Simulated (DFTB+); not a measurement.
# BSiH4O2F: geometry relaxation

The run: geometry relaxation of BSiH4O2F. Method and program: GFN2-xTB, R-SCC, dispersion built in (DFTB+ 25.1).

The geometry comes from this level: GFN2-xTB.

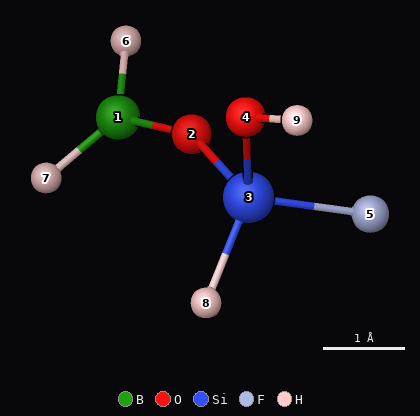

The structure as given in the input (ball-and-stick view, seen at a tilt; atoms are numbered from 1 in the order of the input). Bond lengths as drawn: B–H 1.18 Å, B–O 1.31 Å, F–Si 1.61 Å, H–O 0.95 Å, H–Si 1.45 Å and O–Si 1.60 to 1.61 Å.

**Summary**

- outcome: converged
- Mermin free energy: −18.082884 hartree
- basis functions: 29
- largest force: 0.010 eV/Å
- HOMO: −11.12 eV
- LUMO: −6.26 eV
- dipole moment: 2.09 D
- hardware: 1 thread of Intel Xeon (Granite Rapids), 32 GiB of memory available, shared host
- peak memory: 0.071 GiB

Settings chosen away from the usual ones: gtol. These settings are looser than, or depart from, a standard set-up, so the numbers are not reference values for this system.

**Input file (dftb_in.hsd)**
```
# GFN2-XTB geometry optimisation
Geometry = GenFormat {
  9 C
  B O Si F H
     1  1      0.029350      1.086940      1.606450
     2  2      0.172190      0.520620      0.429220
     3  3     -0.262460     -0.390390     -0.810190
     4  2      0.825950     -1.574060     -0.881960
     5  4     -0.112380      0.550520     -2.102300
     6  5      0.894290      1.778640      2.001460
     7  5     -0.945680      0.903060      2.243570
     8  5     -1.633740     -0.849200     -0.791830
     9  5      1.032470     -2.026130     -1.694420
}

Driver = GeometryOptimisation {
  Optimiser = Rational {}
  MaxSteps = 200
  Convergence {
    GradElem = 0.003
  }
  AppendGeometries = Yes
}

Hamiltonian = xTB {
  Method = "GFN2-xTB"
  SCCTolerance = 1e-08
}

Analysis {
  PrintForces = Yes
}

Options {
  WriteResultsTag = Yes
}

ParserOptions {
  ParserVersion = 14
}
```

Run as:
```bash
dftb+ > run.log
```

**What the program printed**
```
|  DFTB+ development version (commit: a23bfb2)

Reading input file 'dftb_in.hsd'
Parser version: 14

--------------------------------------------------------------------------------

Processed input in HSD format written to 'dftb_pin.hsd'

Starting initialization...
--------------------------------------------------------------------------------
OpenMP threads:              1
Chosen random seed:          423747430
Current stacksize:           unlimited
Mode:                        Geometry optimisation relaxation
Self consistent charges:     Yes
SCC-tolerance:                 0.100000E-07
Max. scc iterations:                    100
Shell resolved Hubbard:      Yes
Spin polarisation:           No
Nr. of up electrons:            15.000000
Nr. of down electrons:          15.000000
Periodic boundaries:         No
Electronic solver:           Relatively robust
Mixer:                       Broyden mixer
Mixing parameter:                  0.200000
Nr. of chrg. vec. in memory:            100
Max. SCC-cycles:                        100
Max. nr. of geometry steps:             200
tblite library version:      0.3.0
-> parametrization:          GFN2-xTB
-> repulsion:                Yes
-> dispersion:               Yes
-> halogen bonding:          No
-> electrostatics:           Yes
   -> isotropic:             Yes
   -> anisotropic:           Yes
   -> third-order:           Yes
Electronic temperature:              0.950045E-03 H      0.258520E-01 eV
Initial charges:             Set automatically (system chrg:   0.000E+00)
Included shells:             B:  s, p
                             O:  s, p
                            Si:  s, p, d
                             F:  s, p
                             H:  s
Extra options:
                             Mulliken analysis
                             Force calculation
Force type                   original

--------------------------------------------------------------------------------

***  Geometry step: 0

 iSCC Total electronic   Diff electronic      SCC error
    1   -0.17813741E+02    0.00000000E+00    0.16080995E+01
    2   -0.18069252E+02   -0.17813741E+02    0.10969414E+01
    3   -0.18087215E+02   -0.25551038E+00    0.64193433E+00
    4   -0.18075189E+02   -0.17963579E-01    0.65434295E+00
    5   -0.18182954E+02    0.12026483E-01    0.19873009E+00
    6   -0.18184948E+02   -0.10776549E+00    0.18392136E+00
    7   -0.18191583E+02   -0.19936649E-02    0.58298739E-01
    8   -0.18192652E+02   -0.66348731E-02    0.38727218E-01
    9   -0.18192759E+02   -0.10695254E-02    0.47297813E-02
   10   -0.18192763E+02   -0.10631332E-03    0.29751448E-02
   11   -0.18192732E+02   -0.46295010E-05    0.36509812E-02
   12   -0.18192736E+02    0.31315075E-04    0.23561255E-02
   13   -0.18192746E+02   -0.42913499E-05    0.66788764E-03
   14   -0.18192745E+02   -0.98548236E-05    0.29710540E-03
   15   -0.18192745E+02    0.10696184E-05    0.84200170E-04
   16   -0.18192745E+02    0.24867831E-06    0.49392549E-04
   17   -0.18192745E+02   -0.32187492E-06    0.15376355E-04
   18   -0.18192745E+02   -0.99376791E-07    0.12220923E-05
   19   -0.18192745E+02   -0.30845190E-07    0.85539229E-06
   20   -0.18192745E+02   -0.85770502E-08    0.14490023E-05
   21   -0.18192745E+02    0.11294148E-08    0.13672855E-06
   22   -0.18192745E+02    0.68886337E-08    0.80639283E-07
   23   -0.18192745E+02   -0.54778226E-09    0.25710395E-07
   24   -0.18192745E+02   -0.30386005E-09    0.10703703E-08

Total Energy:                      -18.0828837651 H         -492.0603 eV
Extrapolated to 0K:                -18.0828837651 H         -492.0603 eV
Total Mermin free energy:          -18.0828837651 H         -492.0603 eV
Force related energy:              -18.0828837651 H         -492.0603 eV

total energy  -1.8082884E+01 H       energy change -1.8082884E+01 H
gradient norm  3.0945909E-04 H/a0    max. gradient  1.7848326E-04 H/a0
step length    0.0000000E+00 a0      max. step      0.0000000E+00 a0

Geometry converged

--------------------------------------------------------------------------------
--------------------------------------------------------------------------------
SCC                                    +       0.01 ( 82.8%)       0.01 ( 88.2%)
--------------------------------------------------------------------------------
Missing                                +       0.00 ( 17.2%)       0.00 ( 11.8%)
Total                                  =       0.01 (100.0%)       0.02 (100.0%)
--------------------------------------------------------------------------------
```

**File detailed.out**
```
Fermi distribution function

Geometry optimization step: 0

********************************************************************************
 iSCC Total electronic   Diff electronic      SCC error
   24   -0.18192745E+02   -0.30386005E-09    0.10703703E-08
********************************************************************************

 Total charge:    -0.00000000

 Atomic gross charges (e)
 Atom           Charge
    1       0.32999813
    2      -0.32344418
    3       0.63193270
    4      -0.44271949
    5      -0.27879523
    6      -0.08771267
    7      -0.10605068
    8      -0.04277416
    9       0.31956558

Nr. of electrons (up):     30.00000000
Atom populations (up)
 Atom       Population
    1       2.67000187
    2       6.32344418
    3       3.36806730
    4       6.44271949
    5       7.27879523
    6       1.08771267
    7       1.10605068
    8       1.04277416
    9       0.68043442

l-shell populations (up)
 Atom Sh.   l       Population
    1   1   0       0.89864919
    1   2   1       1.77135268
    2   1   0       1.60991746
    2   2   1       4.71352672
    3   1   0       1.19096529
    3   2   1       1.50493760
    3   3   2       0.67216440
    4   1   0       1.65905379
    4   2   1       4.78366570
    5   1   0       1.74629272
    5   2   1       5.53250251
    6   1   0       1.08771267
    7   1   0       1.10605068
    8   1   0       1.04277416
    9   1   0       0.68043442

Orbital populations (up)
 Atom Sh.   l   m       Population  Label
    1   1   0   0       0.89864919  s
    1   2   1  -1       0.45074449  p_y
    1   2   1   0       0.57203903  p_z
    1   2   1   1       0.74856917  p_x
    2   1   0   0       1.60991746  s
    2   2   1  -1       1.56329074  p_y
    2   2   1   0       1.41575327  p_z
    2   2   1   1       1.73448271  p_x
    3   1   0   0       1.19096529  s
    3   2   1  -1       0.46462458  p_y
    3   2   1   0       0.41953820  p_z
    3   2   1   1       0.62077483  p_x
    3   3   2  -2       0.14287635  d_xy
    3   3   2  -1       0.09789543  d_yz
    3   3   2   0       0.10931175  d_z2
    3   3   2   1       0.19147946  d_xz
    3   3   2   2       0.13060143  d_x2-y2
    4   1   0   0       1.65905379  s
    4   2   1  -1       1.59432176  p_y
    4   2   1   0       1.51645667  p_z
    4   2   1   1       1.67288727  p_x
    5   1   0   0       1.74629272  s
    5   2   1  -1       1.84557429  p_y
    5   2   1   0       1.78608226  p_z
    5   2   1   1       1.90084596  p_x
    6   1   0   0       1.08771267  s
    7   1   0   0       1.10605068  s
    8   1   0   0       1.04277416  s
    9   1   0   0       0.68043442  s

Fermi level:                        -0.3195158669 H           -8.6945 eV
Band energy:                       -16.9798990824 H         -462.0466 eV
TS:                                  0.0000000000 H            0.0000 eV
Band free energy (E-TS):           -16.9798990824 H         -462.0466 eV
Extrapolated E(0K):                -16.9798990824 H         -462.0466 eV
Input / Output electrons (q):     30.0000000000     30.0000000000

Energy H0:                         -18.2749230740 H         -497.2860 eV
Energy SCC:                          0.0821777562 H            2.2362 eV
Total Electronic energy:           -18.1927453178 H         -495.0498 eV
Repulsive energy:                    0.1143789400 H            3.1124 eV
Total energy:                      -18.0828837651 H         -492.0603 eV
Extrapolated to 0:                 -18.0828837651 H         -492.0603 eV
Total Mermin free energy:          -18.0828837651 H         -492.0603 eV
Force related energy:              -18.0828837651 H         -492.0603 eV

Non-constrained calculation

SCC converged

Full geometry written in geo_end.{xyz|gen}

Total Forces
    1      0.000067102164      0.000037766547      0.000001294996
    2     -0.000048556169     -0.000178483256     -0.000043571957
    3      0.000003029204      0.000110934569      0.000052626061
    4      0.000006408117      0.000031730053      0.000006619619
    5      0.000000699854      0.000003895588     -0.000080092835
    6      0.000076043549      0.000050131318      0.000005465206
    7     -0.000118868111     -0.000007368900      0.000074128508
    8     -0.000020485309     -0.000016230554     -0.000003549219
    9      0.000034626702     -0.000032375365     -0.000012920378

Maximal derivative component:        0.178483E-03 au

Dipole moment:   -0.16768010   -0.77416235   -0.21617558 au
Dipole moment:   -0.42620033   -1.96772457   -0.54946357 Debye

Geometry converged
```

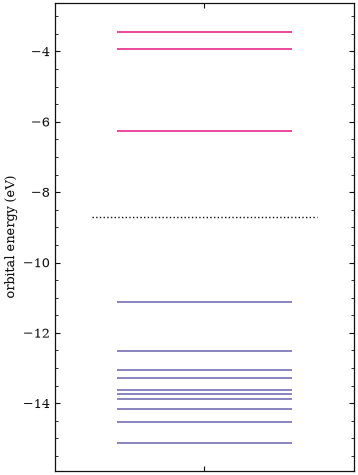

Orbital energies near the frontier; the dotted line parts filled from empty levels, and levels within 0.02 eV of each other stand side by side. Highest filled −11.12 eV, lowest empty −6.26 eV, 4.86 eV apart.

The DFTB+ run behind this (9 atoms in its input) needed 0.06 s (wall time) on one thread of Intel Xeon 6975P-C (Granite Rapids). The machine was shared with other jobs.
